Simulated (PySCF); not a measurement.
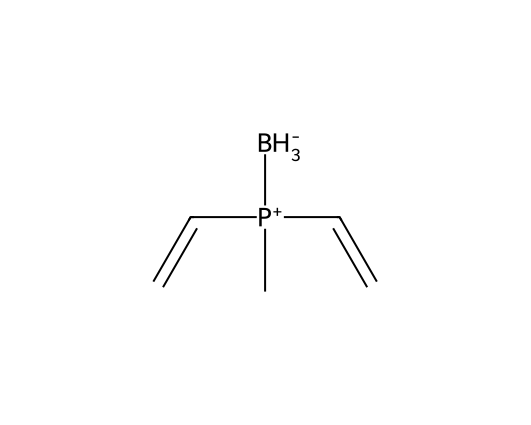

The geometry was computed by an optimisation with GFN2-xTB. No frequency run is at hand to confirm it as a minimum. Method: CAM-B3LYP/def2-SVPD, gas phase (PySCF 2.14.0). Excitations: vertical, linear response.

Computed properties:

The species is C5H12BP (`[BH3-][P+](C)(C=C)C=C`).
- dipole moment: 4.87 D
- HOMO energy (Kohn–Sham orbital): −9.11 eV
- LUMO energy (Kohn–Sham orbital): 0.31 eV
- HOMO–LUMO gap: 9.42 eV
- mean static polarisability: 103.0 bohr³
- lowest vertical singlet excitation: 6.40 eV
- its oscillator strength: 0.022
- brightest of the 8 lowest singlets: 7.38 eV
- its oscillator strength: 0.27

The geometry is semi-empirical. Around B, P such bond lengths and angles can be off by a tenth of an ångström or more and by several degrees, and values that hang on the shape move with them.

Time and hardware: the TDDFT CAM-B3LYP/def2-SVPD run behind this (19 atoms in its input) took 1.9 min (wall time) on one thread (processor not recorded).
